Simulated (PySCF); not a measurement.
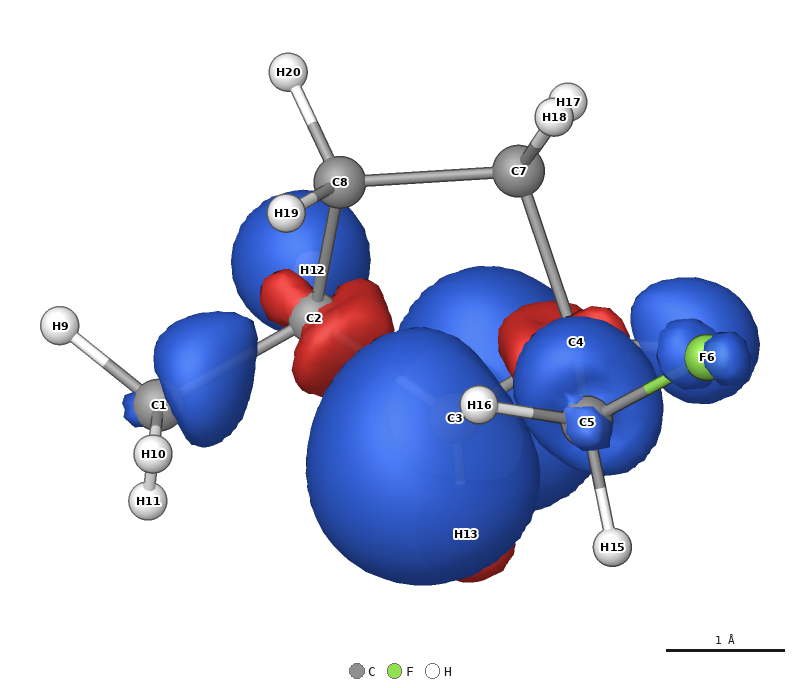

C₇H₁₂F (doublet). Isosurfaces of the spin density (α minus β) at +0.015 (blue) and −0.015 e/Å³ (red), seen at a tilt.

Geometry: GFN2-xTB.

All numbers below come from UKS B3LYP, pcH-1 on C F H, non-relativistic, mean-field spin-orbit, GIAO (PySCF 2.14.0, density-fitted response routines).

```xyz
20

C     2.2989    0.2632   -0.6449
C     1.2136   -0.4153    0.1956
C     0.1118   -0.9908   -0.6105
C    -1.2239   -0.6465   -0.0751
C    -1.9469    0.3643   -0.9847
F    -3.2208    0.5993   -0.5252
C    -0.9136   -0.0460    1.3049
C     0.4902    0.5436    1.1563
H     3.0717    0.6768   -0.0012
H     1.8706    1.0689   -1.2370
H     2.7581   -0.4540   -1.3205
H     1.7053   -1.2109    0.7796
H     0.2657   -1.5580   -1.5081
H    -1.8867   -1.5185   -0.0020
H    -2.0443   -0.0232   -2.0036
H    -1.4316    1.3287   -0.9972
H    -0.9063   -0.8409    2.0517
H    -1.6522    0.6966    1.6033
H     0.4356    1.5343    0.7018
H     0.9998    0.6390    2.1137
```

Where is the unpaired spin?

Answer. The unpaired spin (1 electron) lies mostly on C3 (about 0.7), in electrons by Hirshfeld's partition.

Time and hardware: the PySCF run behind this (20 atoms in its input) took 1.8 min (wall time) on one thread of Arm Neoverse V1, with a peak memory of 1 GiB. The host was shared with other jobs.
